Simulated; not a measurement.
# 2H-MoS2 on TaC(111): work function and capacitance

Wanted: Δφ, ε and EOT of 2H-MoS2 on TaC(111).

Method: plane-wave DFT, PBE-D3(BJ), built-in PAW.

**1. The starting structure**

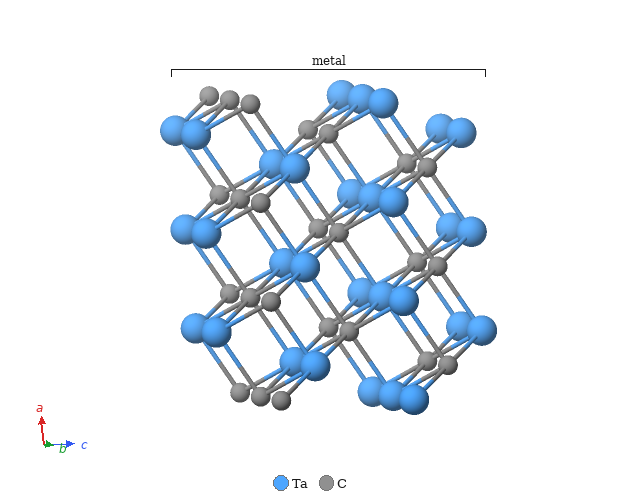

Start, viewed from the side, with the c axis across the page; tantalum blue, carbon grey. 3×2×1 cells are drawn. Some periodic images of atoms are drawn too.

The cell holds 7 atoms: 4 Ta and 3 C. Its edges and angles: a = 3.180 Å, b = 3.180 Å, c = 25.674 Å, α = 90.0°, β = 90.0°, γ = 120.0°. Vacuum lies along c.

**2. The bare metal**

The metal alone, strained to the film's lattice, gives the work function from which the change is counted. The dipole correction removes the false field that a one-sided slab makes across the periodic vacuum, so each face gets a flat vacuum level of its own.

input.yaml reads:

```yaml
crystal:
  lattice:
    - [3.18, 0.0, 0.0]
    - [-1.59, 2.753960784, 0.0]
    - [0.0, 0.0, 25.6737859035]
  atoms:
    - { symbol: Ta, position: [0.66666667, 0.33333333, 0.350552117] }
    - { symbol: C, position: [0.0, 0.0, 0.400368078] }
    - { symbol: Ta, position: [0.33333333, 0.66666667, 0.450184039] }
    - { symbol: C, position: [0.66666667, 0.33333333, 0.5] }
    - { symbol: Ta, position: [0.0, 0.0, 0.549815961] }
    - { symbol: C, position: [0.33333333, 0.66666667, 0.599631922] }
    - { symbol: Ta, position: [0.66666667, 0.33333333, 0.649447883] }
kpoints:
  mp_grid: { grid: [12, 12, 1] }
hamiltonian:
  xc: pbe
  dispersion: d3bj
scf:
  occupations: { method: fermi_dirac, width: 0.1 }
  convergence: { dr2_threshold: 1.0e-09 }
efield:
  axis: 3
  dipole_correction: true
  ramp_position: 0.97
  ramp_width: 0.06
relax:
  f_tol: 0.01
  max_steps: 90
  constraints: [{ sites: [0, 1, 2] }]
output:
  write_potential: true
  write_density: true
  volumetric_format: npy
```

On the command line:

```console
dft run input.yaml --threads 4 --pin off --max-ram 8192MiB --backend cpu --events-out ev --progress --plain --runs-dir out
```

Numbers of over 12 decimals in the logs are rounded to 6 here.

Output:

```text
Engine: dft, aarch64-unknown-linux-gnu
Pseudopotentials: kind: paw
Pseudopotential: Ta, paw, valence charge 13, recommended cutoff 420 eV (normal), Ta.paw
Pseudopotential: C, paw, valence charge 4, recommended cutoff 420 eV (normal), C.paw
Functional definition: PBE
  parameter kappa = 0.804
  parameter beta = 0.066725
  exchange = pbe_x(kappa = kappa, mu = beta*pi^2/3)
  correlation = pbe_c(beta = beta)
Crystal: 7 atoms, lattice volume = 224.841 Å³
Basis set: ecut = 420 eV, 4405 PW (Γ), exchange–correlation on 48×48×360 points (8 copies of the dense FFT grid, shifted against one another)
Bands: 39, of which v1, the nominal top of the filled ones, is band 32 counted from 1 (31 counted from 0)
Symmetry: 6 space group operations
k-points: 19 of 144 (time reversal used)
Non-local potential: Ta, projectors of the file, l = 0: 3, l = 1: 2, l = 2: 2, l = 3: 1
Non-local potential: C, projectors of the file, l = 0: 2, l = 1: 2, l = 2: 1
PAW form: soft (Blöchl's): semilocal exchange-correlation on the pseudo side does not see the compensation charge
PAW one-centre angular grid: Ta, 590 points (default); XC on 64 Gauss nodes
PAW one-centre angular grid: C, 110 points (default); XC on 64 Gauss nodes
Initial density: superposition of atomic densities (neutral atoms: chi_scale 0, normalization atom), corrected by the library's trained network
Initial wavefunctions: pseudopotential atomic-orbital guess
Functional: x = pbe(κ = 0.804, μ = 0.219515), c = pbe(β = 0.066725)
SCF iter   1: F=—  HF=-40485.705525 eV  |F-HF|=—  |Δ(HF+E_count)|=         —  Δρ=4.05e-3  dr2=1.32e-1  ethr=1.77e-3  p=0.000 e·Å  D=5.60e-14 V/Å  ΔV_dip=-0.00 eV  dr2_dipole=5.39e-6  V_vac-E_F(+/−)=5.29/5.29 eV  ⟨swp⟩=8.2  Hψ=3781  notcnv=0
efield: sawtooth ramp at fractional position 0.9700 (set: `efield.ramp_position`, or a place that a band, a saddle search or an elastic batch's reference lends), width 0.0600; the density the first Hamiltonian is built on has a dipole p = 0.000 e·Å; the dipole correction subtracts the counter field D = 5.60e-14 V/Å, which shifts the + side's vacuum level by -0.00 eV against the − side's; the planar-averaged density in the ramp window peaks in size at 1.6e-5 e/Å³
preconditioner: auto → LDOS  [metal: Δε(μ)=0.100 eV  Ē_g=7.054 eV  σ=0.100 eV  W_gap=0.24  n_scr=18 (ndim 8)  ℏωp=14.0 eV  f_vac=0.538  D(μ)=2.72/eV (n_scr^D=12)  β→1.0]
SCF iter   2: F=—  HF=-40485.688844 eV  |F-HF|=—  |Δ(HF+E_count)|=   1.67e-2  Δρ=3.01e-3  dr2=6.43e-2  ethr=2.07e-4  p=-0.000 e·Å  D=-1.70e-5 V/Å  ΔV_dip=0.00 eV  dr2_dipole=9.32e-6  V_vac-E_F(+/−)=4.76/4.76 eV  ⟨swp⟩=3.3  Hψ=1599  notcnv=0
SCF iter   3: F=—  HF=-40485.681520 eV  |F-HF|=—  |Δ(HF+E_count)|=   7.32e-3  Δρ=1.11e-3  dr2=1.23e-2  ethr=1.00e-4  p=-0.000 e·Å  D=-5.53e-6 V/Å  ΔV_dip=0.00 eV  dr2_dipole=2.87e-7  V_vac-E_F(+/−)=4.84/4.84 eV  ⟨swp⟩=2.0  Hψ=1138  notcnv=0
SCF iter   4: F=—  HF=-40485.680496 eV  |F-HF|=—  |Δ(HF+E_count)|=   1.02e-3  Δρ=4.37e-4  dr2=1.09e-3  ethr=1.92e-5  p=0.000 e·Å  D=1.79e-6 V/Å  ΔV_dip=-0.00 eV  dr2_dipole=2.92e-9  V_vac-E_F(+/−)=4.80/4.80 eV  ⟨swp⟩=2.2  Hψ=1010  notcnv=0
SCF iter   5: F=—  HF=-40485.680329 eV  |F-HF|=—  |Δ(HF+E_count)|=   1.66e-4  Δρ=2.33e-4  dr2=3.08e-4  ethr=1.70e-6  p=0.000 e·Å  D=2.40e-6 V/Å  ΔV_dip=-0.00 eV  dr2_dipole=1.26e-8  V_vac-E_F(+/−)=4.77/4.77 eV  ⟨swp⟩=3.1  Hψ=1263  notcnv=0
SCF iter   6: F=—  HF=-40485.680288 eV  |F-HF|=—  |Δ(HF+E_count)|=   4.13e-5  Δρ=6.93e-5  dr2=1.29e-5  ethr=4.81e-7  p=0.000 e·Å  D=1.77e-6 V/Å  ΔV_dip=-0.00 eV  dr2_dipole=1.09e-8  V_vac-E_F(+/−)=4.75/4.75 eV  ⟨swp⟩=2.1  Hψ=1054  notcnv=0
SCF iter   7: F=—  HF=-40485.680344 eV  |F-HF|=—  |Δ(HF+E_count)|=   5.60e-5  Δρ=3.10e-5  dr2=2.42e-6  ethr=2.01e-8  p=0.000 e·Å  D=6.22e-7 V/Å  ΔV_dip=-0.00 eV  dr2_dipole=2.92e-10  V_vac-E_F(+/−)=4.75/4.75 eV  ⟨swp⟩=2.7  Hψ=1313  notcnv=0
SCF iter   8: F=—  HF=-40485.680204 eV  |F-HF|=—  |Δ(HF+E_count)|=   1.40e-4  Δρ=1.44e-5  dr2=1.14e-6  ethr=3.78e-9  p=0.000 e·Å  D=1.50e-7 V/Å  ΔV_dip=-0.00 eV  dr2_dipole=1.04e-11  V_vac-E_F(+/−)=4.75/4.75 eV  ⟨swp⟩=2.8  Hψ=1251  notcnv=0
SCF iter   9: F=—  HF=-40485.680204 eV  |F-HF|=—  |Δ(HF+E_count)|=   4.26e-7  Δρ=4.29e-6  dr2=2.50e-8  ethr=1.79e-9  p=-0.000 e·Å  D=-3.12e-8 V/Å  ΔV_dip=0.00 eV  dr2_dipole=1.85e-11  V_vac-E_F(+/−)=4.75/4.75 eV  ⟨swp⟩=2.1  Hψ=1053  notcnv=0
SCF iter  10: F=—  HF=-40485.680204 eV  |F-HF|=—  |Δ(HF+E_count)|=   1.00e-7  Δρ=1.27e-6  dr2=6.98e-9  ethr=3.90e-11  p=-0.000 e·Å  D=-5.86e-9 V/Å  ΔV_dip=0.00 eV  dr2_dipole=4.39e-12  V_vac-E_F(+/−)=4.75/4.75 eV  ⟨swp⟩=3.1  Hψ=1415  notcnv=0
SCF iter  11: F=-40485.680204 eV  HF=-40485.680204 eV  |F-HF|=4.73e-10  |Δ(HF+E_count)|=   1.08e-8  Δρ=3.42e-7  dr2=3.89e-10  ethr=1.56e-12  p=0.000 e·Å  D=4.97e-9 V/Å  ΔV_dip=-0.00 eV  dr2_dipole=5.41e-13  V_vac-E_F(+/−)=4.75/4.75 eV  ⟨swp⟩=8.7  Hψ=5544  notcnv=0
SCF 1 converged in 11 iterations: F = -40485.680204 eV  dr2 = 3.89e-10
  greatest PAW one-centre occupation: 0.999 electrons in one spin orbital (limit 2), on the Ta atom at site 2 (counted from 0), in its partial waves of l = 0
relax step   1: F+E_penalty+E_count = -40485.68020423 eV  Δ(F+E_penalty+E_count) = +0.000e0 eV  max|allowed force component| = 1.924e0 eV/Å  Δτ_max = 0.0000 Å  (11 SCF iters, accepted)
Initial density: handed on by an earlier stage of this run
Initial wavefunctions: those handed on with the density
SCF iter   1: F=—  HF=-40485.819610 eV  |F-HF|=—  |Δ(HF+E_count)|=         —  Δρ=1.07e-2  dr2=2.06e0  ethr=3.10e-3  p=0.000 e·Å  D=1.63e-7 V/Å  ΔV_dip=-0.00 eV  dr2_dipole=3.01e-1  V_vac-E_F(+/−)=4.89/4.89 eV  ⟨swp⟩=6.3  Hψ=2191  notcnv=0
efield: sawtooth ramp at fractional position 0.9700 (set: `efield.ramp_position`, or a place that a band, a saddle search or an elastic batch's reference lends), width 0.0600; the density the first Hamiltonian is built on has a dipole p = 0.000 e·Å; the dipole correction subtracts the counter field D = 1.63e-7 V/Å, which shifts the + side's vacuum level by -0.00 eV against the − side's; the planar-averaged density in the ramp window peaks in size at 1.6e-6 e/Å³
preconditioner: auto → LDOS  [metal: Δε(μ)=0.098 eV  Ē_g=7.182 eV  σ=0.100 eV  W_gap=0.23  n_scr=18 (ndim 8)  ℏωp=14.0 eV  f_vac=0.547  D(μ)=3.00/eV (n_scr^D=12)  β→1.0]
SCF iter   2: F=—  HF=-40485.839870 eV  |F-HF|=—  |Δ(HF+E_count)|=   2.03e-2  Δρ=1.05e-2  dr2=1.59e0  ethr=3.10e-3  p=0.012 e·Å  D=9.56e-3 V/Å  ΔV_dip=-0.25 eV  dr2_dipole=5.31e-2  V_vac-E_F(+/−)=4.47/4.71 eV  ⟨swp⟩=3.3  Hψ=1370  notcnv=0
[...]
SCF iter   8: F=—  HF=-40485.828677 eV  |F-HF|=—  |Δ(HF+E_count)|=   1.45e-4  Δρ=1.34e-5  dr2=6.90e-7  ethr=4.83e-9  p=0.003 e·Å  D=2.46e-3 V/Å  ΔV_dip=-0.06 eV  dr2_dipole=5.09e-9  V_vac-E_F(+/−)=4.69/4.76 eV  ⟨swp⟩=2.8  Hψ=1410  notcnv=0
SCF iter   9: F=—  HF=-40485.828677 eV  |F-HF|=—  |Δ(HF+E_count)|=   4.79e-9  Δρ=3.42e-6  dr2=5.52e-8  ethr=1.08e-9  p=0.003 e·Å  D=2.48e-3 V/Å  ΔV_dip=-0.06 eV  dr2_dipole=4.84e-10  V_vac-E_F(+/−)=4.69/4.76 eV  ⟨swp⟩=2.1  Hψ=1059  notcnv=0
SCF iter  10: F=—  HF=-40485.828677 eV  |F-HF|=—  |Δ(HF+E_count)|=   2.62e-8  Δρ=1.58e-6  dr2=1.50e-8  ethr=8.63e-11  p=0.003 e·Å  D=2.50e-3 V/Å  ΔV_dip=-0.06 eV  dr2_dipole=7.83e-10  V_vac-E_F(+/−)=4.69/4.76 eV  ⟨swp⟩=2.5  Hψ=1163  notcnv=0
SCF iter  11: F=—  HF=-40485.828677 eV  |F-HF|=—  |Δ(HF+E_count)|=   6.08e-9  Δρ=6.18e-7  dr2=3.58e-9  ethr=2.34e-11  p=0.003 e·Å  D=2.50e-3 V/Å  ΔV_dip=-0.06 eV  dr2_dipole=3.80e-11  V_vac-E_F(+/−)=4.69/4.76 eV  ⟨swp⟩=2.4  Hψ=1053  notcnv=0
SCF iter  12: F=-40485.828677 eV  HF=-40485.828677 eV  |F-HF|=3.06e-10  |Δ(HF+E_count)|=  9.75e-10  Δρ=2.14e-7  dr2=2.07e-10  ethr=1.56e-12  p=0.003 e·Å  D=2.50e-3 V/Å  ΔV_dip=-0.06 eV  dr2_dipole=1.37e-12  V_vac-E_F(+/−)=4.69/4.76 eV  ⟨swp⟩=10.2  Hψ=5029  notcnv=0
SCF 3 converged in 12 iterations: F = -40485.828677 eV  dr2 = 2.07e-10
relax step   3: F+E_penalty+E_count = -40485.82867654 eV  Δ(F+E_penalty+E_count) = -1.485e-1 eV  max|allowed force component| = 3.045e-1 eV/Å  Δτ_max = 0.0845 Å  (12 SCF iters, accepted)
SCF iter   1: F=—  HF=-40485.833440 eV  |F-HF|=—  |Δ(HF+E_count)|=         —  Δρ=1.02e-3  dr2=5.82e-3  ethr=2.59e-4  p=0.003 e·Å  D=2.50e-3 V/Å  ΔV_dip=-0.06 eV  dr2_dipole=1.61e-4  V_vac-E_F(+/−)=4.69/4.75 eV  ⟨swp⟩=2.1  Hψ=1205  notcnv=0
efield: sawtooth ramp at fractional position 0.9700 (set: `efield.ramp_position`, or a place that a band, a saddle search or an elastic batch's reference lends), width 0.0600; the density the first Hamiltonian is built on has a dipole p = 0.003 e·Å; the dipole correction subtracts the counter field D = 2.50e-3 V/Å, which shifts the + side's vacuum level by -0.06 eV against the − side's; the planar-averaged density in the ramp window peaks in size at 4.7e-6 e/Å³
preconditioner: auto → LDOS  [metal: Δε(μ)=0.034 eV  Ē_g=7.069 eV  σ=0.100 eV  W_gap=0.09  n_scr=18 (ndim 8)  ℏωp=14.0 eV  f_vac=0.541  D(μ)=2.79/eV (n_scr^D=12)  β→1.0]
SCF iter   2: F=—  HF=-40485.833918 eV  |F-HF|=—  |Δ(HF+E_count)|=   4.78e-4  Δρ=1.17e-3  dr2=9.92e-3  ethr=9.10e-6  p=0.003 e·Å  D=2.60e-3 V/Å  ΔV_dip=-0.07 eV  dr2_dipole=1.57e-5  V_vac-E_F(+/−)=4.69/4.76 eV  ⟨swp⟩=3.2  Hψ=1391  notcnv=0
SCF iter   3: F=—  HF=-40485.832413 eV  |F-HF|=—  |Δ(HF+E_count)|=   1.50e-3  Δρ=2.84e-4  dr2=6.16e-4  ethr=9.10e-6  p=0.003 e·Å  D=2.79e-3 V/Å  ΔV_dip=-0.07 eV  dr2_dipole=2.94e-6  V_vac-E_F(+/−)=4.69/4.76 eV  ⟨swp⟩=2.3  Hψ=1087  notcnv=0
SCF iter   4: F=—  HF=-40485.832337 eV  |F-HF|=—  |Δ(HF+E_count)|=   7.59e-5  Δρ=4.60e-5  dr2=1.50e-5  ethr=9.63e-7  p=0.003 e·Å  D=2.73e-3 V/Å  ΔV_dip=-0.07 eV  dr2_dipole=4.41e-8  V_vac-E_F(+/−)=4.69/4.76 eV  ⟨swp⟩=2.4  Hψ=1104  notcnv=0
SCF iter   5: F=—  HF=-40485.832350 eV  |F-HF|=—  |Δ(HF+E_count)|=   1.24e-5  Δρ=1.86e-5  dr2=1.58e-6  ethr=2.35e-8  p=0.003 e·Å  D=2.72e-3 V/Å  ΔV_dip=-0.07 eV  dr2_dipole=3.16e-8  V_vac-E_F(+/−)=4.69/4.76 eV  ⟨swp⟩=2.7  Hψ=1310  notcnv=0
SCF iter   6: F=—  HF=-40485.832206 eV  |F-HF|=—  |Δ(HF+E_count)|=   1.44e-4  Δρ=6.34e-6  dr2=1.83e-7  ethr=2.46e-9  p=0.003 e·Å  D=2.72e-3 V/Å  ΔV_dip=-0.07 eV  dr2_dipole=1.03e-9  V_vac-E_F(+/−)=4.69/4.76 eV  ⟨swp⟩=2.6  Hψ=1181  notcnv=0
SCF iter   7: F=—  HF=-40485.832206 eV  |F-HF|=—  |Δ(HF+E_count)|=   5.14e-8  Δρ=2.07e-6  dr2=1.41e-8  ethr=2.86e-10  p=0.003 e·Å  D=2.73e-3 V/Å  ΔV_dip=-0.07 eV  dr2_dipole=1.61e-9  V_vac-E_F(+/−)=4.69/4.76 eV  ⟨swp⟩=2.1  Hψ=1068  notcnv=0
SCF iter   8: F=—  HF=-40485.832206 eV  |F-HF|=—  |Δ(HF+E_count)|=   2.10e-8  Δρ=9.86e-7  dr2=2.71e-9  ethr=2.21e-11  p=0.003 e·Å  D=2.73e-3 V/Å  ΔV_dip=-0.07 eV  dr2_dipole=3.47e-11  V_vac-E_F(+/−)=4.69/4.76 eV  ⟨swp⟩=2.6  Hψ=1283  notcnv=0
SCF iter   9: F=-40485.832206 eV  HF=-40485.832206 eV  |F-HF|=5.82e-10  |Δ(HF+E_count)|=   4.74e-9  Δρ=4.35e-7  dr2=9.42e-10  ethr=1.56e-12  p=0.003 e·Å  D=2.73e-3 V/Å  ΔV_dip=-0.07 eV  dr2_dipole=3.46e-11  V_vac-E_F(+/−)=4.69/4.76 eV  ⟨swp⟩=10.1  Hψ=5128  notcnv=0
SCF 4 converged in 9 iterations: F = -40485.832206 eV  dr2 = 9.42e-10
relax step   4: F+E_penalty+E_count = -40485.83220590 eV  Δ(F+E_penalty+E_count) = -3.529e-3 eV  max|allowed force component| = 4.251e-3 eV/Å  Δτ_max = 0.0144 Å  (9 SCF iters, accepted)
NSCF: frozen V_eff on 19 k-points
the search or the solves at the SCF's close seem to have found levels that the self-consistency loop had missed (the run counts 1). By its estimate they hold under 1e-12 electrons; where the run keeps them, the occupations were computed again with them
SCF converged after 9 iterations
Free energy (F): -40485.832206 eV
Harris-Foulkes:  -40485.832206 eV  (|F-HF|=5.82e-10)
Internal energy: -40485.738528 eV  (E = F + TS)
E sigma→0 (E₀):  -40485.785367 eV
Entropy (-TS):   -0.093678 eV (-13.383 meV/atom)
Fermi energy:    4.537571 eV
Dipole field:    D = 0.002719 V/Å  (p = 0.003379 e·Å, saw-weighted, corrected)
Work function:   Φ+ = 4.6903 eV   Φ− = 4.7601 eV
Levels:          The Fermi level and band energies are counted from a zero that moves with the ramp; work functions are not
--- Per-component energies (eV) ---
  E_band       = -1262.134722
  E_kinetic    = 1723.897174
  E_local      = -73889.324842  (includes V_loc(G=0)·N_el)
  E_nonlocal   = 135.682412
  E_hartree    = 36116.038482
  E_xc         = -1017.020626
  E_vxc        = -993.582894  (∫ρ·V_xc dr)
  E_paw        = -33882.853397  (= ΣΔE_a)
  E_vpaw       = -470.883340  (= ΣTr[D̂ρ^β])
  E_aug_tail   = 0.000647  (compensation charges beyond the density's cutoff)
  E_efield     = 0.000005  (sawtooth field / dipole correction)
  E_vefield    = 0.000251  (∫n·V_field dr)
  E_ewald      = 30330.382942
  E_disp       = -2.541324  (pairwise vdW)
  E_smearing   = -0.093678  (= −TS)
  E_closure    = -0.000000  (closes the sum)
  Σ components = -40485.832206   (vs F -40485.832206, Δ=0.00e0)
--- Forces (eV/Å), atoms counted from 1 ---
  atom   1  Ta    -0.00000000    -0.00000000     1.79674408
  atom   2  C      0.00000000     0.00000000    -0.99241148
  atom   3  Ta     0.00000000     0.00000000    -0.81089754
  atom   4  C      0.00000000    -0.00000000     0.00018232
  atom   5  Ta     0.00000000    -0.00000000    -0.00208097
  atom   6  C      0.00000000    -0.00000000     0.00420857
  atom   7  Ta     0.00000000     0.00000000     0.00425072
  max |Σ_I F_I| component: 4.30e-6 eV/Å
--- Band table (eV; the first three rows and the last of 19) ---
  k-point 0: bands = [... 28 lower, 3.2630, 3.7314, 3.7314, 3.8621, 4.0359, 4.9087, 4.9087, 5.5626, ... 3 higher]
  k-point 1: bands = [... 28 lower, 3.1885, 3.5377, 3.8255, 3.9479, 4.1737, 4.7459, 4.9485, 5.2231, ... 3 higher]
  k-point 2: bands = [... 28 lower, 2.6235, 3.4237, 3.5950, 4.1590, 4.5021, 4.7820, 5.2659, 5.3193, ... 3 higher]
  k-point 18: bands = [... 28 lower, 3.7008, 3.8751, 4.2202, 4.2354, 5.5477, 6.1689, 6.2384, 6.5389, ... 3 higher]
--- Relaxed structure (4 steps of the walk, 3 accepted, 0 SCFs on fresh bases) ---
  F+E_penalty+E_count = -40485.83220590 eV   max|allowed force component| = 4.251e-3 eV/Å
  atoms:
    - { symbol: Ta, position: [0.666667, 0.333333, 0.350552] }
    - { symbol: C, position: [5.211250928537754e-17, 5.286776313154905e-17, 0.400368] }
    - { symbol: Ta, position: [0.333333, 0.666667, 0.450184] }
    - { symbol: C, position: [0.666667, 0.333333, 0.500736] }
    - { symbol: Ta, position: [5.211250928537754e-17, 5.286776313154905e-17, 0.551739] }
    - { symbol: C, position: [0.333333, 0.666667, 0.602023] }
    - { symbol: Ta, position: [0.666667, 0.333333, 0.646296] }
```

The job ended after 20 s (4 threads of Arm Neoverse V1, shared host; peak memory 0.52 GiB).

Relaxation path:

| step | energy less that of the first step (eV) | largest force component (eV/Å) |
| --- | --- | --- |
| 1 | 0.0000 | 1.9243 |
| 2 | 0.0023 | 2.0546 |
| 3 | -0.1485 | 0.3045 |
| 4 | -0.1520 | 0.0043 |

Relaxation step 2 was tried and not accepted.

Forces are held to the 6 operations that the run works with; a distortion that breaks them can't arise in this run.

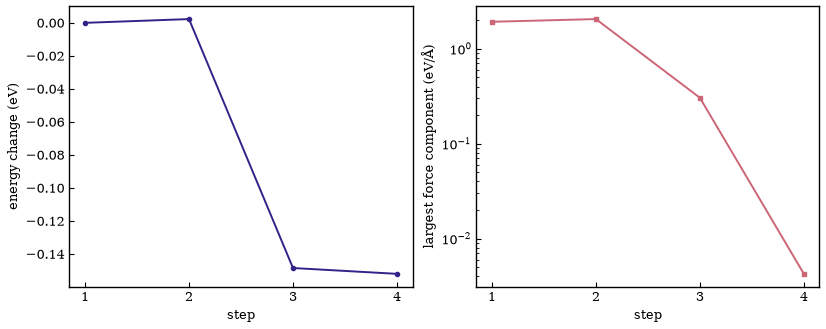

Energy and largest force along the relaxation.

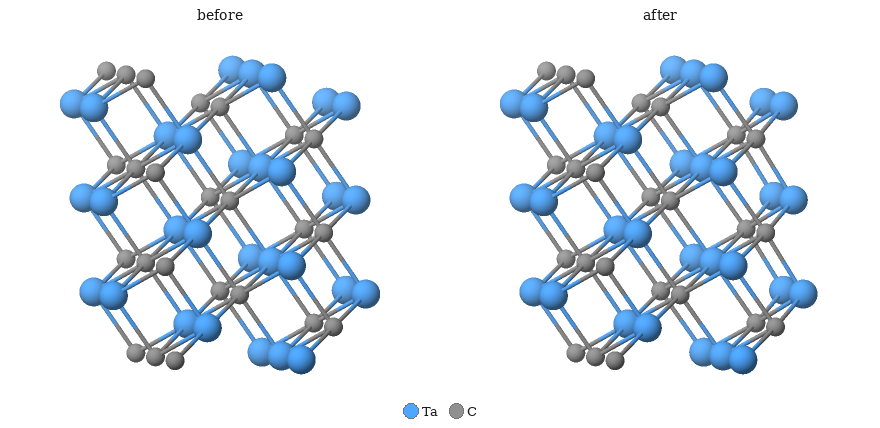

The structure before and after the relaxation, drawn at the same scale.

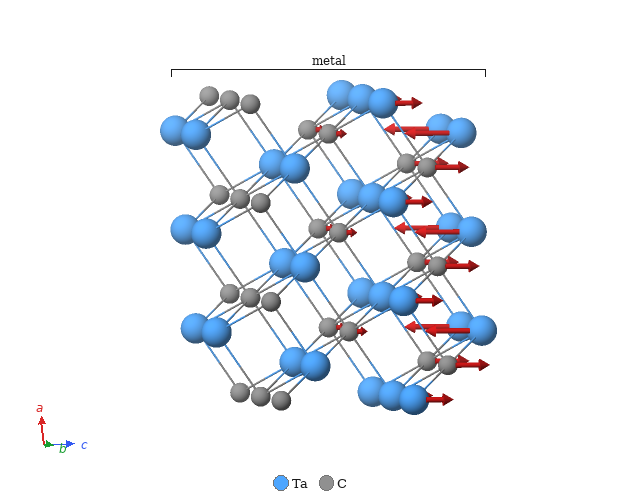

Displacements in the relaxation, exaggerated; the longest in the cell stands for 0.08 Å. 3×2×1 cells are drawn. Some periodic images of atoms are drawn too.

The atoms that moved most (Å):

| atom | dx | dy | dz | length |
| --- | --- | --- | --- | --- |
| Ta7 | 0.000 | 0.000 | -0.081 | 0.081 |
| C6 | 0.000 | 0.000 | 0.061 | 0.061 |
| Ta5 | 0.000 | 0.000 | 0.049 | 0.049 |
| C4 | 0.000 | 0.000 | 0.019 | 0.019 |

The relaxed structure:

```cif
data_structure
_symmetry_space_group_name_H-M 'P 1'
_symmetry_Int_Tables_number 1
_cell_length_a 3.1800
_cell_length_b 3.1800
_cell_length_c 25.6738
_cell_angle_alpha 90.000
_cell_angle_beta 90.000
_cell_angle_gamma 120.000
_cell_volume 224.84
loop_
_atom_site_label
_atom_site_type_symbol
_atom_site_fract_x
_atom_site_fract_y
_atom_site_fract_z
_atom_site_occupancy
Ta1 Ta 0.66667 0.33333 0.35055 1
C2 C 0.00000 0.00000 0.40037 1
Ta3 Ta 0.33333 0.66667 0.45018 1
C4 C 0.66667 0.33333 0.50074 1
Ta5 Ta 0.00000 0.00000 0.55174 1
C6 C 0.33333 0.66667 0.60202 1
Ta7 Ta 0.66667 0.33333 0.64630 1
```

Numbers from this step:

```yaml
energy_at_zero_smearing: -40485.7854 eV
work_function_upper_face: 4.690 eV
work_function_lower_face: 4.760 eV
dipole_along_the_normal: 0.003379 e·Å
step_between_the_vacuum_levels: -0.06981 eV
```

[end of part 1 of 5]

[Logs are printed without paths, hosts, clocks, repeated set-up lines and the standing remarks that a program may print on its own settings, such as how far it seeks lower states.]

[Hosts, paths, dates, database ids (printed as entryN), source tags and the programs' standing remarks are cut or masked in the printed files.]

[Maps of the electrostatic potential energy from the program leave out the sawtooth potential of an applied field or a dipole correction, so their vacuum need not be flat; planar profiles and work functions include it.]
